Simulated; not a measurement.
Consider CH6OSiSn (SMILES [OH][SnH]1[CH2][SiH2]1).

The calculation's input:

```
crystal:
  periodic: [false, false, false]
  atoms:
    - {symbol: O, position_ang: [-2.082909, 1.268684, -0.714600]}
    - {symbol: Sn, position_ang: [-0.457211, 1.048236, 0.382277]}
    - {symbol: C, position_ang: [1.020311, -0.185848, -0.709693]}
    - {symbol: Si, position_ang: [0.483737, -1.209566, 0.763079]}
    - {symbol: H, position_ang: [-2.762214, 0.633949, -0.477123]}
    - {symbol: H, position_ang: [0.045986, 2.609095, 0.811728]}
    - {symbol: H, position_ang: [2.049619, 0.165876, -0.732836]}
    - {symbol: H, position_ang: [0.690142, -0.532840, -1.687523]}
    - {symbol: H, position_ang: [-0.362952, -2.401988, 0.511320]}
    - {symbol: H, position_ang: [1.458590, -1.446799, 1.856472]}
basis:
  gaussian: {orbitals: def2-TZVPP}
hamiltonian: {xc: pbe0, dispersion: d4}
output: {orbitals: {seedname: orbitals}}
```

Command:

```sh
dft run in.yaml --threads 4 --pin off --events-out ev --progress --plain --max-ram 10444MiB
```

Geometry: PBE0-D4/def2-TZVP; core potentials replace the inner electrons of Sn.

All numbers below come from an electronic-structure code, RKS PBE0-D4/def2-TZVPP.

### What will maps of the electron density and electron localisation function show?

Sn–O (1.97 Å): ρ at the midpoint is about 0.82 e/Å³; the ELF peaks at about 0.85 in the valence shell of O, 0.6 Å from its nucleus, and drops to about 0.15 between the two atoms.
C–Sn (2.21 Å): ρ is about 0.62 e/Å³ halfway; the ELF peaks at about 0.85 in the valence shell of C, 0.7 Å from its nucleus, and drops to about 0.15 between the two atoms.
C–H (1.09 Å): ρ at the midpoint is about 2 e/Å³; the ELF climbs to about 1 towards the hydrogen, as it does in any bond to H: a covalent bond by its length.

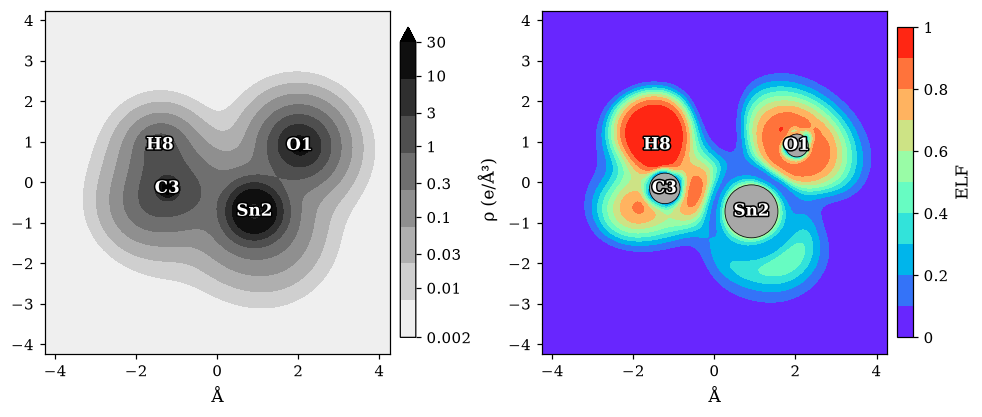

Computed electron density and electron localisation function on the plane of atoms O1, Sn2 and C3, in this order. Grey discs cover the atomic cores in the ELF map. 

Run time: the PBE0-D4/def2-TZVPP single point behind this (10 atoms in its input) took 3 s of wall time on 4 threads of Arm Neoverse V1. The host was shared with other jobs. The program was a development build.
